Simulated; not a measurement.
# Electron bands of Cl-GeGe-Cl chair 3 layers

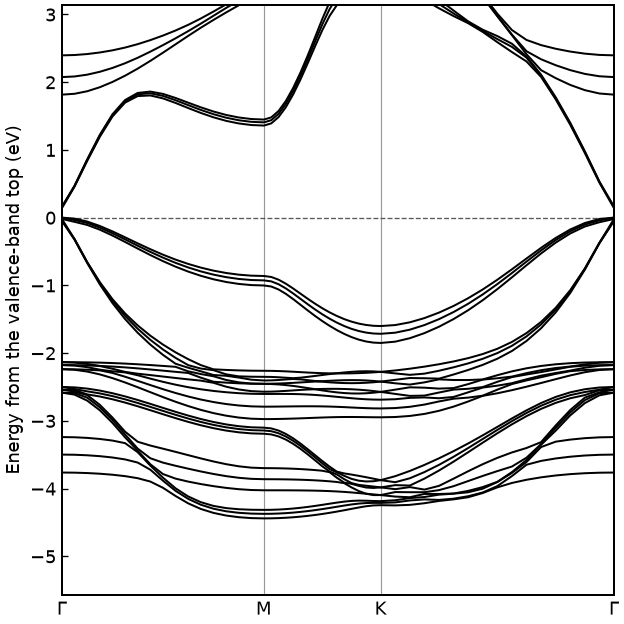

Cl-GeGe-Cl chair 3 layers, with a = 4.146 Å in the plane. These bands were taken from a PBE calculation by the program (a plane-wave cutoff of 420 eV and 12 × 12 × 1 k-points). Zero is the top of the valence band.

Both band edges lie at Γ on this path. The gap is 0.14 eV and direct on this path, to within 0.01 eV. The uppermost set of filled bands, 21 in number, spans 4.4 eV on these lines. PBE as a rule gives too small a gap, so the measured one is probably larger. Spin–orbit coupling isn't included.

| point | highest filled (eV) | lowest empty (eV) | difference (eV) |
| --- | --- | --- | --- |
| Γ | 0.00 | 0.14 | 0.14 |
| M | −0.86 | 1.36 | 2.22 |
| K | −1.60 | 3.59 | 5.19 |

Some of these levels lie outside the frame of the plot.

Measured cost: 1.8 min on 4 threads of Arm Neoverse V1, shared host (SCF, bands and DOS, PBE-D3(BJ), GeCl, 12 atoms, k-mesh 12×12×1, cutoff 420 eV).
